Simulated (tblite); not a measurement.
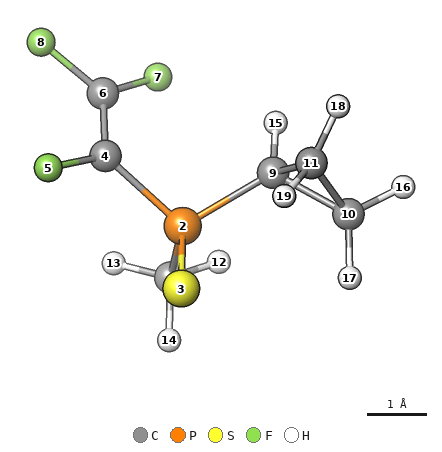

C$_{6}$H$_{8}$F$_{3}$PS, before the relaxation. A ball-and-stick model, seen at a tilt.

Method: GFN2-xTB geometry optimisation, gas phase in tblite.

```xyz
19

C     0.4649    2.1249   -0.0695
P     0.0907    0.5155    0.6363
S    -0.9389    0.6488    2.0252
C     1.6659   -0.2379    1.0492
F     1.9800   -0.3693    2.3607
C     2.5113   -0.6824    0.1377
F     2.2728   -0.5915   -1.1962
F     3.7100   -1.2468    0.5372
C    -0.6820   -0.5154   -0.6273
C    -2.1541   -0.3618   -0.9167
C    -1.6700   -1.5290   -0.0680
H     0.2054    2.1056   -1.1464
H     1.5292    2.3757    0.0726
H    -0.1056    2.8911    0.4694
H    -0.0472   -0.8548   -1.4442
H    -2.5235   -0.7254   -1.9080
H    -2.7535    0.4273   -0.4212
H    -1.6632   -2.5353   -0.5130
H    -1.9021   -1.4301    1.0149
```

> Predict the outcome.

The atom that moves furthest after the best rigid fit is H14 (1.04 Å). Largest moves by element: H 1.04 Å, S 0.36 Å, F 0.27 Å, C 0.19 Å, P 0.12 Å. Near-neighbour distances that change, for instance: P2–S3 1.734 → 1.927 Å, P2–C4 1.794 → 1.862 Å, C6–F8 1.384 → 1.320 Å, C1–P2 1.797 → 1.836 Å. Among the angles between lasting bonds that change: C11–C10–H16 110.5° → 119.3°, C4–C6–F8 119.5° → 127.3°, F7–C6–F8 117.6° → 110.6°. Among other motions, torsion angles change about C1–P2 by about 55°. Over 147 geometry steps the energy falls by 159.8 kJ/mol.

History of the run:

```json
{"step": "0", "E − E(0), kJ/mol": "0.00"}
{"step": "1", "E − E(0), kJ/mol": "-72.64"}
{"step": "2", "E − E(0), kJ/mol": "-110.77"}
{"step": "3", "E − E(0), kJ/mol": "-130.34"}
{"step": "4", "E − E(0), kJ/mol": "-136.92"}
{"step": "5", "E − E(0), kJ/mol": "-142.01"}
{"step": "6", "E − E(0), kJ/mol": "-145.12"}
{"step": "7", "E − E(0), kJ/mol": "-145.99"}
{"step": "8", "E − E(0), kJ/mol": "-146.90"}
{"step": "9", "E − E(0), kJ/mol": "-147.47"}
{"step": "10", "E − E(0), kJ/mol": "-148.01"}
{"step": "17", "E − E(0), kJ/mol": "-150.41"}
{"step": "24", "E − E(0), kJ/mol": "-151.76"}
{"step": "32", "E − E(0), kJ/mol": "-152.67"}
{"step": "39", "E − E(0), kJ/mol": "-153.29"}
{"step": "46", "E − E(0), kJ/mol": "-154.16"}
{"step": "53", "E − E(0), kJ/mol": "-155.42"}
{"step": "60", "E − E(0), kJ/mol": "-156.66"}
{"step": "68", "E − E(0), kJ/mol": "-157.56"}
{"step": "75", "E − E(0), kJ/mol": "-157.91"}
{"step": "82", "E − E(0), kJ/mol": "-158.18"}
{"step": "89", "E − E(0), kJ/mol": "-158.42"}
{"step": "97", "E − E(0), kJ/mol": "-158.81"}
{"step": "104", "E − E(0), kJ/mol": "-159.00"}
{"step": "111", "E − E(0), kJ/mol": "-159.30"}
{"step": "118", "E − E(0), kJ/mol": "-159.63"}
{"step": "125", "E − E(0), kJ/mol": "-159.69"}
{"step": "133", "E − E(0), kJ/mol": "-159.74"}
{"step": "140", "E − E(0), kJ/mol": "-159.77"}
{"step": "147", "E − E(0), kJ/mol": "-159.81"}
```

The structure at the end:

```xyz
19

C     0.5668    2.0768   -0.2021
P     0.0084    0.5746    0.6948
S    -1.0517    0.8917    2.2721
C     1.6135   -0.2981    1.0546
F     1.8323   -0.5963    2.3388
C     2.5153   -0.6456    0.1446
F     2.3540   -0.3781   -1.1464
F     3.6608   -1.2686    0.3506
C    -0.7304   -0.4942   -0.5896
C    -2.2223   -0.3843   -0.7395
C    -1.6320   -1.5946   -0.1057
H     1.1709    1.8403   -1.0739
H     1.1280    2.7066    0.4882
H    -0.3326    2.6112   -0.5092
H    -0.1313   -0.6578   -1.4758
H    -2.6370   -0.4576   -1.7330
H    -2.7379    0.3122   -0.0918
H    -1.6313   -2.5279   -0.6480
H    -1.7532   -1.7011    0.9640
```

After the run, drawn alike:

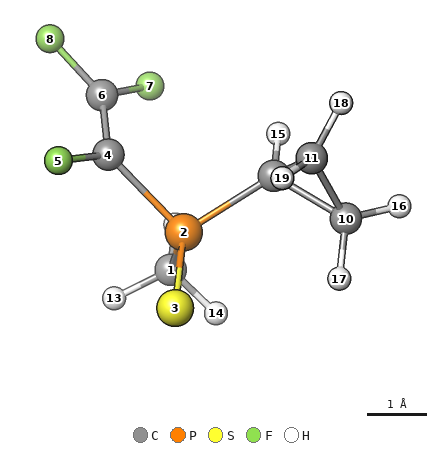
